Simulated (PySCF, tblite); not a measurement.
# C4H5N: protonation, part 3 of 4

tblite 0.8.0 and PySCF 2.14.0. Atoms count from 0.

## 15. Harmonic vibrations with GFN2-xTB

What the job is given:

```
{"job": {"kind": "ir", "xc": "GFN2-xTB", "basis": "xTB"}, "charge": 1, "multiplicity": 1}
C      2.211744    -0.036763    -0.632363
C      1.206198    -0.445110     0.017960
C     -0.022372    -0.928447     0.494080
N     -1.190844    -0.263915     0.015880
C     -1.428833     0.958367    -0.000048
H      2.345732    -0.144308    -1.706494
H     -0.041343    -0.939206     1.597089
H     -0.107616    -1.997986     0.224591
H     -2.378224     1.277430    -0.408129
H     -0.757783     1.736945     0.368471
H      3.065940     0.440654    -0.162305
```

What it wrote:

```text
mode    cm-1     km/mol
  1     102.5      4.91
  2     204.6     30.52
  3     266.0     41.78
  4     277.8     65.58
  5     378.2     17.83
  6     519.5     15.93
  7     643.2      8.06
  8     689.7      6.49
  9     809.6     56.52
 10     841.5     94.15
 11     929.2     14.06
 12     994.0     22.62
 13    1005.4     42.75
 14    1027.5      5.89
 15    1091.6    100.24
 16    1174.2    141.51
 17    1210.5     65.94
 18    1241.4    134.90
 19    1367.3     14.21
 20    1768.9     34.99
 21    1956.1    392.85
 22    2813.0     48.57
 23    2858.9     67.87
 24    2931.9      9.36
 25    2950.9    110.98
 26    2998.2    189.50
 27    3068.8     33.06
ZPE 216.047  H(298)-E 234.826  G(298)-E 140.287 kJ/mol  S 317.09 J/(mol K)
```

Which atoms move in the most intense modes:

| cm⁻¹ | km/mol | atoms |
| --- | --- | --- |
| 842 | 94.2 | H10 37 %, H5 33 %, C0 20 % |
| 1092 | 100.2 | H8 24 %, H9 22 %, N3 17 %, C4 16 % |
| 1174 | 141.5 | H7 34 %, H10 23 %, H5 20 % |
| 1241 | 134.9 | H7 50 %, H6 42 % |
| 1956 | 392.9 | C1 64 %, C0 30 % |
| 2859 | 67.9 | H6 60 %, H7 35 % |
| 2951 | 111.0 | H5 81 %, H10 11 % |
| 2998 | 189.5 | H10 82 %, H5 12 % |

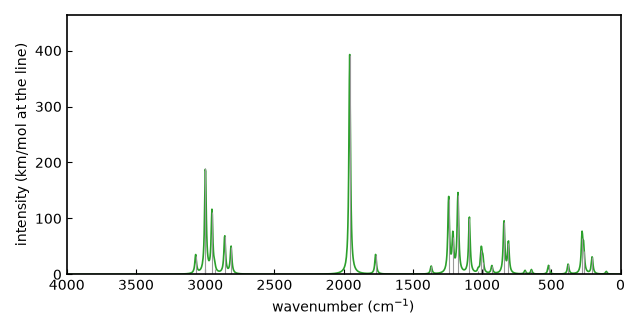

The infrared spectrum from these modes, unscaled. Lines are broadened to a width of 14 cm⁻¹ (Lorentzian).

## 16. Relaxing the molecule at PBE-D3(BJ)/def2-SVP

This step treats C4H6N+, `C=[C+]CN=C`.

The job, as its differences from that of step 15:

```diff
@@ -1,2 +1,2 @@
-{"job": {"kind": "ir", "xc": "GFN2-xTB", "basis": "xTB"}, "charge": 1, "multiplicity": 1}
+{"job": {"xc": "PBE", "basis": "def2-SVP", "d3": "d3bj", "grid": 1, "kind": "geom"}, "charge": 1, "multiplicity": 1}
 C      2.211744    -0.036763    -0.632363
```

What it wrote:

```text
step   0  E = -209.95444861  max force = 0.026534
step   1  E = -209.95994424  max force = 0.003521
step   2  E = -209.96005963  max force = 0.000500
step   3  E = -209.96008881  max force = 0.000632
step   4  E = -209.96009785  max force = 0.000305
optimisation converged
```

Wall time 33 s (1 thread of Intel Xeon at 2.70GHz, shared host).

Along the way:

```
step  energy from step 0 (eV)  largest force component (eV/Å)
   0                   0.0000                          1.3644
   1                  -0.1495                          0.1811
   2                  -0.1527                          0.0257
   3                  -0.1535                          0.0325
   4                  -0.1537                          0.0157
```

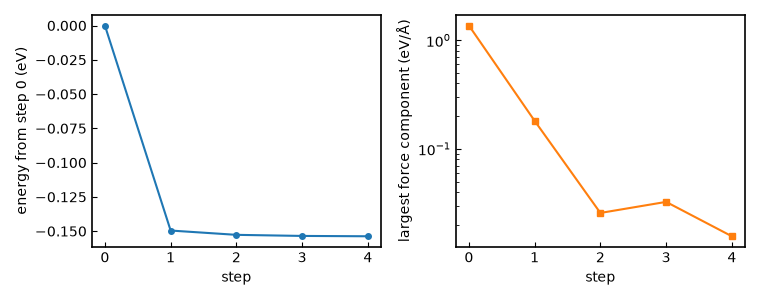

Energy and force, step by step.

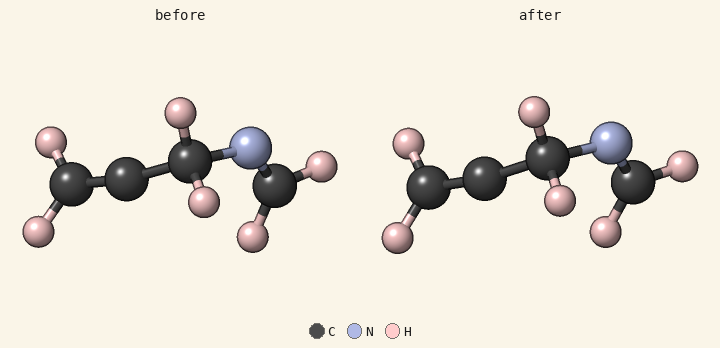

The geometry before (left) and after (right).

Close pairs (by a distance rule), those that changed most:

| bond | before (Å) | after (Å) | change (Å) |
| --- | --- | --- | --- |
| C2–N3 | 1.427 | 1.454 | +0.027 |
| C4–H8 | 1.082 | 1.108 | +0.026 |
| C0–H5 | 1.088 | 1.114 | +0.026 |
| C0–H10 | 1.086 | 1.111 | +0.025 |
| C4–H9 | 1.092 | 1.117 | +0.025 |
| C0–C1 | 1.265 | 1.290 | +0.025 |
| N3–C4 | 1.245 | 1.270 | +0.024 |
| C2–H6 | 1.103 | 1.124 | +0.021 |

The next job starts from the end point, and lists it.

| at the end point | value |
| --- | --- |
| point group (found at 0.08 Å tolerance) | C1 |
| rotational constants (GHz, main isotopes) | 12.217, 3.222, 2.710 |

## 17. Harmonic vibrations (C₄H₆N+, C=[C+]CN=C, multiplicity 1): PBE-D3(BJ)/def2-SVP

What the job is given:

```
{"job": {"xc": "PBE", "basis": "def2-SVP", "d3": "d3bj", "grid": 2, "kind": "hessian"}, "charge": 1, "multiplicity": 1}
C      2.242017     0.029306    -0.597117
C      1.198226    -0.421033     0.012501
C     -0.036814    -0.951771     0.465280
N     -1.267777    -0.332118     0.002206
C     -1.458174     0.922903    -0.026400
H      2.355757    -0.090038    -1.698787
H     -0.018189    -0.955879     1.589429
H     -0.041569    -2.051157     0.242244
H     -2.436326     1.297429    -0.387403
H     -0.698741     1.678008     0.290673
H      3.074103     0.531622    -0.058980
```

What it wrote:

```text
coarse grid: 9128 points
cycle   1  E = -209.8675428967  dE =  6.599e-01  |g| = 4.193e-01  |ddm| = 3.577e+00
cycle   2  E = -208.5508424825  dE =  1.317e+00  |g| = 1.908e+00  |ddm| = 2.429e+00
cycle   3  E = -209.8707070068  dE = -1.320e+00  |g| = 4.201e-01  |ddm| = 2.246e+00
cycle   4  E = -209.9076048229  dE = -3.690e-02  |g| = 2.222e-01  |ddm| = 6.179e-01
cycle   5  E = -209.9204726819  dE = -1.287e-02  |g| = 5.685e-02  |ddm| = 2.229e-01
cycle   6  E = -209.9214427175  dE = -9.700e-04  |g| = 1.927e-02  |ddm| = 9.223e-02
cycle   7  E = -209.9215245109  dE = -8.179e-05  |g| = 1.127e-02  |ddm| = 4.340e-02
cycle   8  E = -209.9215771272  dE = -5.262e-05  |g| = 1.724e-03  |ddm| = 1.711e-02
cycle   9  E = -209.9215779137  dE = -7.865e-07  |g| = 3.137e-04  |ddm| = 2.030e-03
final grid: 88056 points
cycle  10  E = -209.9601034096  dE = -1.731e-05  |g| = 8.122e-03  |ddm| = 2.710e-02
cycle  11  E = -209.9600821369  dE =  2.127e-05  |g| = 1.196e-02  |ddm| = 1.973e-02
cycle  12  E = -209.9601087736  dE = -2.664e-05  |g| = 7.119e-03  |ddm| = 1.583e-02
cycle  13  E = -209.9601214706  dE = -1.270e-05  |g| = 1.934e-03  |ddm| = 9.010e-03
cycle  14  E = -209.9601226703  dE = -1.200e-06  |g| = 3.731e-04  |ddm| = 3.013e-03
cycle  15  E = -209.9601227106  dE = -4.025e-08  |g| = 9.558e-05  |ddm| = 4.345e-04
cycle  16  E = -209.9601227137  dE = -3.182e-09  |g| = 3.087e-05  |ddm| = 1.757e-04
cycle  17  E = -209.9601227141  dE = -3.706e-10  |g| = 4.245e-06  |ddm| = 5.155e-05
cycle  18  E = -209.9601227141  dE = -6.423e-12  |g| = 1.635e-06  |ddm| = 7.578e-06
converged SCF energy = -209.9601227141

mode    cm-1
  1      96.8
  2     200.5
  3     222.6
  4     258.3
  5     381.4
  6     497.6
  7     640.3
  8     659.3
  9     801.6
 10     840.1
 11     873.6
 12     963.7
 13    1037.6
 14    1068.1
 15    1118.4
 16    1200.0
 17    1207.9
 18    1242.8
 19    1395.1
 20    1713.7
 21    1874.5
 22    2895.6
 23    2926.2
 24    2944.3
 25    2998.3
 26    3077.3
 27    3101.0
ZPE 216.743  H(298)-E 235.883  G(298)-E 140.470 kJ/mol  S 320.02 J/(mol K)
```

It took 2.5 min on 1 thread of Intel Xeon at 2.70GHz, shared host; peak memory 1.5 GiB.

Zero-point energy 216.74 kJ/mol (xTB gave 216.05).

## 18. Single point (C4H6N+, C=[C+]CN=C, multiplicity 1): PBE0-D3(BJ)/def2-TZVP

Geometry: PBE-D3(BJ)/def2-SVP.

The job, as its differences from that of step 17:

```diff
@@ -1,2 +1,2 @@
-{"job": {"xc": "PBE", "basis": "def2-SVP", "d3": "d3bj", "grid": 2, "kind": "hessian"}, "charge": 1, "multiplicity": 1}
+{"job": {"kind": "sp", "xc": "PBE0", "basis": "def2-TZVP", "d3": "d3bj", "grid": 2}, "charge": 1, "multiplicity": 1}
 C      2.242017     0.029306    -0.597117
```

What it wrote:

```text
coarse grid: 9128 points
cycle   1  E = -210.1640793873  dE =  7.932e-01  |g| = 3.927e-01  |ddm| = 2.459e+00
cycle   2  E = -209.8639663638  dE =  3.001e-01  |g| = 1.155e+00  |ddm| = 1.414e+00
cycle   3  E = -210.1984135520  dE = -3.344e-01  |g| = 1.832e-01  |ddm| = 9.839e-01
cycle   4  E = -210.2044638468  dE = -6.050e-03  |g| = 1.048e-01  |ddm| = 1.870e-01
cycle   5  E = -210.2070072020  dE = -2.543e-03  |g| = 2.685e-02  |ddm| = 7.231e-02
cycle   6  E = -210.2071832554  dE = -1.761e-04  |g| = 5.656e-03  |ddm| = 2.373e-02
cycle   7  E = -210.2071909996  dE = -7.744e-06  |g| = 9.871e-04  |ddm| = 6.040e-03
final grid: 88056 points
cycle   8  E = -210.1948979920  dE = -3.633e-05  |g| = 5.476e-03  |ddm| = 6.853e-02
cycle   9  E = -210.1948960328  dE =  1.959e-06  |g| = 6.222e-03  |ddm| = 9.483e-03
cycle  10  E = -210.1949036665  dE = -7.634e-06  |g| = 2.381e-03  |ddm| = 5.484e-03
cycle  11  E = -210.1949049876  dE = -1.321e-06  |g| = 2.813e-04  |ddm| = 1.944e-03
cycle  12  E = -210.1949050024  dE = -1.482e-08  |g| = 1.237e-04  |ddm| = 2.992e-04
cycle  13  E = -210.1949050062  dE = -3.768e-09  |g| = 4.426e-05  |ddm| = 1.026e-04
converged SCF energy = -210.1949050062
```

It took 13 s on 1 thread of Intel Xeon at 2.70GHz, shared host; peak memory 0.61 GiB.

## 19. Geometry optimisation with GFN2-xTB

This step treats C4H6N+ (triplet).

What the job is given:

```
{"job": {"kind": "relax", "xc": "GFN2-xTB", "basis": "xTB"}, "charge": 1, "multiplicity": 3}
C      2.258300     0.023200    -0.602400
C      1.187500    -0.412400    -0.010500
C     -0.019400    -0.959400     0.468500
N     -1.270300    -0.317500    -0.018400
C     -1.461400     0.919100    -0.015100
H      2.344800    -0.091800    -1.707600
H     -0.017800    -0.950100     1.578400
H     -0.030100    -2.042100     0.247300
H     -2.427300     1.290600    -0.388600
H     -0.708100     1.675300     0.296000
H      3.067200     0.527700    -0.065900
```

What it wrote:

```text
step      E/eV     max force
  0    -377.28666    2.307
  1    -377.39095    1.745
  2    -377.46671    0.950
  3    -377.49950    0.762
  4    -377.52539    0.496
  5    -377.54305    0.592
  6    -377.56072    0.501
  7    -377.58610    0.578
  8    -377.60737    0.493
  9    -377.63159    0.528
 10    -377.65148    0.415
 11    -377.67216    0.483
 12    -377.69223    0.419
 13    -377.70899    0.355
 14    -377.71992    0.268
 15    -377.72865    0.276
 16    -377.73913    0.337
 17    -377.74999    0.305
 18    -377.75796    0.247
 19    -377.76501    0.268
 20    -377.77412    0.350
 21    -377.78698    0.423
 22    -377.80581    0.497
 23    -377.82997    0.398
 24    -377.84879    0.328
 25    -377.85258    0.313
 26    -377.85634    0.226
 27    -377.86080    0.166
 28    -377.86461    0.141
 29    -377.87107    0.126
 30    -377.87373    0.133
 31    -377.87609    0.137
 32    -377.87896    0.150
 33    -377.88361    0.154
 34    -377.88757    0.157
 35    -377.88981    0.104
 36    -377.89088    0.095
 37    -377.89200    0.088
 38    -377.89338    0.094
 39    -377.89458    0.092
 40    -377.89534    0.068
 41    -377.89600    0.070
 42    -377.89689    0.089
 43    -377.89808    0.098
 44    -377.89931    0.096
 45    -377.90047    0.103
 46    -377.90186    0.107
 47    -377.90381    0.120
 48    -377.90572    0.091
 49    -377.90674    0.063
 50    -377.90735    0.065
 51    -377.90788    0.058
 52    -377.90838    0.062
 53    -377.90888    0.052
 54    -377.90927    0.063
 55    -377.90966    0.079
 56    -377.91022    0.077
 57    -377.91114    0.076
 58    -377.91257    0.098
 59    -377.91483    0.187
 60    -377.91778    0.312
 61    -377.92362    0.395
 62    -377.92833    0.384
 63    -377.93293    0.570
 64    -377.94395    0.239
 65    -377.94970    0.460
 66    -377.94361    1.084
 67    -377.96564    0.311
 68    -377.97093    0.333
 69    -377.98044    0.289
 70    -377.98845    0.360
 71    -377.99332    0.381
 72    -377.99961    0.272
 73    -378.00623    0.255
 74    -378.01108    0.244
 75    -378.01028    0.449
 76    -378.01505    0.211
 77    -378.01652    0.122
 78    -378.01810    0.082
 79    -378.02014    0.085
 80    -378.02118    0.092
 81    -378.02293    0.113
 82    -378.02376    0.097
 83    -378.02409    0.088
 84    -378.02447    0.065
 85    -378.02481    0.050
 86    -378.02512    0.047
 87    -378.02524    0.048
 88    -378.02542    0.031
 89    -378.02553    0.023
 90    -378.02555    0.010
 91    -378.02556    0.007
```

The steps of the relaxation: (not every step is listed)

```
step  energy from step 0 (eV)  largest force (eV/Å)
   0                   0.0000                2.3071
   1                  -0.1043                1.7449
   2                  -0.1800                0.9501
   3                  -0.2128                0.7617
   4                  -0.2387                0.4962
   5                  -0.2564                0.5920
   6                  -0.2741                0.5010
   7                  -0.2994                0.5782
   8                  -0.3207                0.4926
  15                  -0.4420                0.2762
  22                  -0.5192                0.4973
  29                  -0.5844                0.1265
  36                  -0.6042                0.0952
  43                  -0.6114                0.0978
  50                  -0.6207                0.0648
  57                  -0.6245                0.0762
  64                  -0.6573                0.2389
  71                  -0.7067                0.3810
  78                  -0.7314                0.0822
  85                  -0.7382                0.0505
  86                  -0.7385                0.0475
  87                  -0.7386                0.0481
  88                  -0.7388                0.0312
  89                  -0.7389                0.0229
  90                  -0.7389                0.0102
  91                  -0.7389                0.0071
```

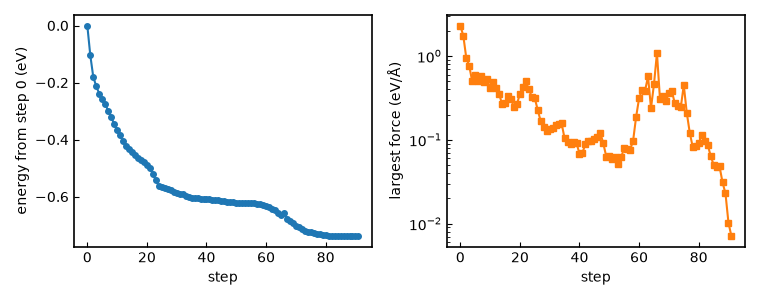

Energy and largest force along the relaxation.

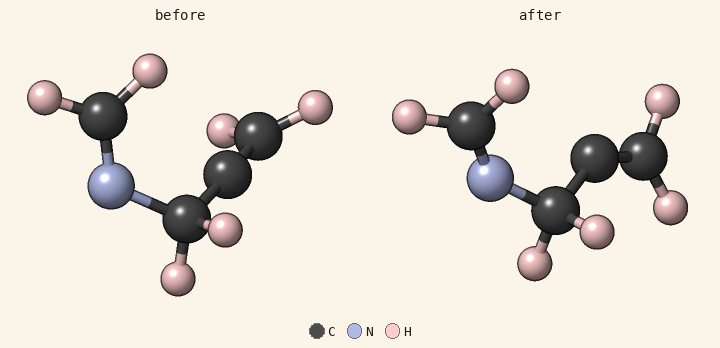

The geometry before (left) and after (right).

Distances of close pairs at the start and the end, largest changes first:

```csv
bond,before (Å),after (Å),change (Å)
C2–N3,1.488,1.395,-0.093
C1–C2,1.409,1.450,+0.041
N3–C4,1.251,1.229,-0.022
C0–H5,1.115,1.093,-0.021
C4–H9,1.112,1.097,-0.015
C4–H8,1.100,1.088,-0.012
C0–H10,1.094,1.083,-0.011
C2–H7,1.105,1.110,+0.005
```

The end geometry stands in the next job.

## 20. Infrared spectrum with GFN2-xTB

What the job is given:

```
{"job": {"kind": "ir", "xc": "GFN2-xTB", "basis": "xTB"}, "charge": 1, "multiplicity": 3}
C      2.481708    -0.208936    -0.591839
C      1.228250    -0.040972    -0.282997
C      0.049163    -0.723308     0.214098
N     -1.150846    -0.062477    -0.046583
C     -1.761704     0.971158     0.216349
H      3.019552    -1.157995    -0.520789
H      0.133065    -0.912954     1.299704
H     -0.035302    -1.724951    -0.256625
H     -2.724936     1.156130    -0.254495
H     -1.418811     1.747008     0.912255
H      3.103222     0.619910    -0.907360
```

What it wrote:

```text
mode    cm-1     km/mol
  1      77.8     15.33
  2     125.7      6.10
  3     203.8     11.46
  4     276.4     43.78
  5     379.2     26.61
  6     437.2      8.91
  7     558.4     14.24
  8     803.3     12.77
  9     859.8      6.36
 10     877.7     43.50
 11     952.1     52.27
 12     973.3      8.94
 13     979.8      2.11
 14    1044.2     19.79
 15    1075.9     34.17
 16    1174.3      8.67
 17    1265.0    112.08
 18    1308.6     43.87
 19    1312.4     84.15
 20    1727.0    102.19
 21    1843.7    118.63
 22    2750.3     30.38
 23    2812.7     24.73
 24    2851.9     38.56
 25    2870.1     20.42
 26    2978.6    129.36
 27    3028.8     47.83
ZPE 212.627  H(298)-E 232.251  G(298)-E 133.023 kJ/mol  S 332.81 J/(mol K)
```

Which atoms move in the most intense modes:

| cm⁻¹ | km/mol | atoms |
| --- | --- | --- |
| 952 | 52.3 | H8 32 %, H9 28 %, C4 21 % |
| 1265 | 112.1 | H7 48 %, H6 44 % |
| 1309 | 43.9 | H10 49 %, H5 40 % |
| 1312 | 84.2 | H8 47 %, H9 41 % |
| 1727 | 102.2 | C1 60 %, C0 37 % |
| 1844 | 118.6 | N3 54 %, C4 43 % |
| 2979 | 129.4 | H8 92 % |
| 3029 | 47.8 | H10 92 % |

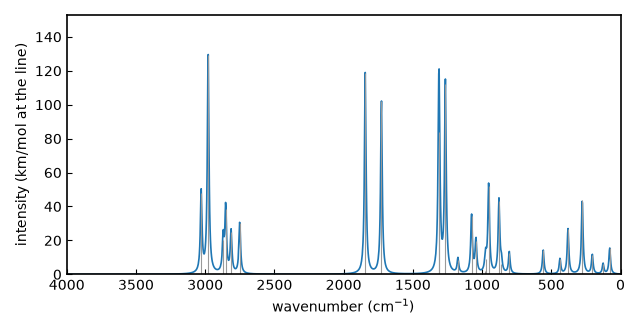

The infrared spectrum from these modes, unscaled. Lines are broadened to a width of 14 cm⁻¹ (Lorentzian).

(Continued in part 4 of 4.)
